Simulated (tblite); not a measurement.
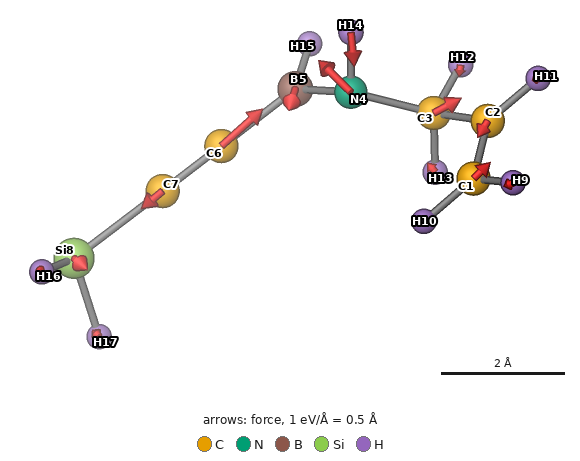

Starting geometry of C₅H₉BNSi (multiplicity 2) with the computed forces as red arrows. The picture is a ball-and-stick view, seen from a free direction.

Level of theory: tblite, GFN2-xTB geometry optimisation, gas phase. 

Is this structure relaxed? If not, where do the atoms go?

Answer. It isn't relaxed: the largest force vector, on C6, is 1.87 eV/Å. The final displacements have little in common with the starting forces (cosine between the two patterns 0.16). The atom that moves furthest after the best rigid fit is H15 (2.06 Å). By element the largest moves are H 2.06 Å, B 1.08 Å, C 0.78 Å, N 0.36 Å, Si 0.32 Å. Near-neighbour distances that change, for instance: N4–B5 1.533 → 1.395 Å, N4–H14 1.051 → 1.010 Å, C7–Si8 1.822 → 1.786 Å, B5–C6 1.529 → 1.499 Å. Bond angles that change, for instance: C3–N4–B5 110.0° → 127.3°, B5–N4–H14 105.5° → 120.1°, C7–Si8–H17 109.0° → 121.5°. Among other motions, groups turn about C2–C3 by about 55°. Over 184 geometry steps the energy falls by 36.2 kcal/mol. Cost: 2.1 s on 1 thread of Intel(R) Xeon(R) Processor @ 2.70GHz, on a shared host.
